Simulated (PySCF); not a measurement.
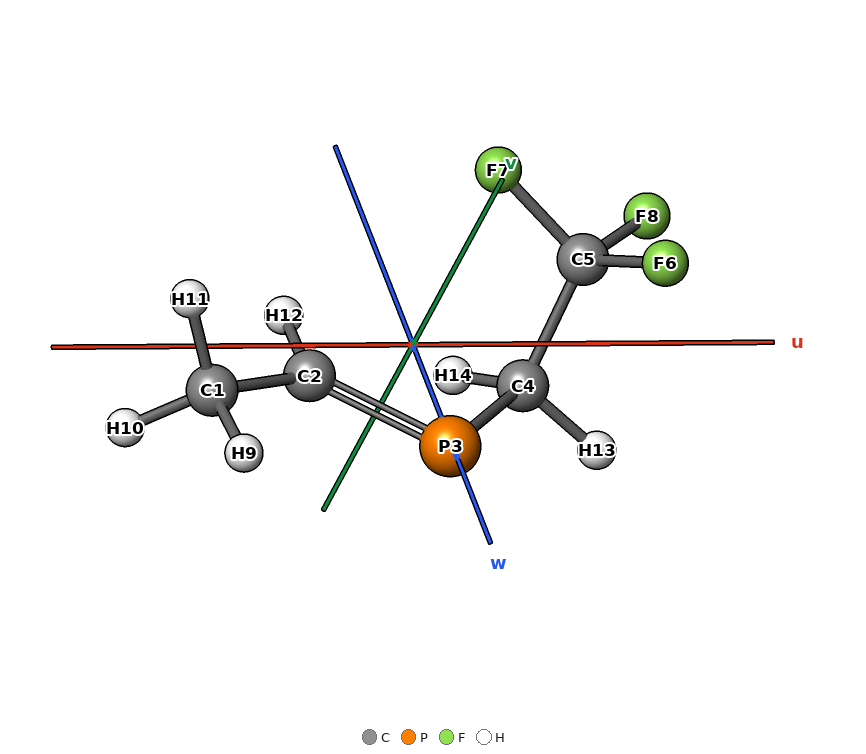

The lines u, v and w are the principal axes of the static dipole polarisability. Computed geometry: GFN2-xTB optimisation. No frequency run is at hand to confirm it as a minimum. Method: B3LYP/def2-SVPD (PySCF 2.14.0).

Along which axis is the molecule most polarisable, and along which least?

Answer. Most along u (close to the long direction C1···F8), least along v.

Give the three principal values.

Answer. u 102.4, v 62.5, w 72.2 bohr³; mean 79.0, anisotropy 36.1 bohr³.

The geometry is semi-empirical. Around P such bond lengths and angles can be off by a tenth of an ångström or more and by several degrees, and values that hang on the shape move with them.

Time and hardware: the TDDFT B3LYP/def2-SVPD run behind this (14 atoms in its input) took 93 s on one thread (processor not recorded).
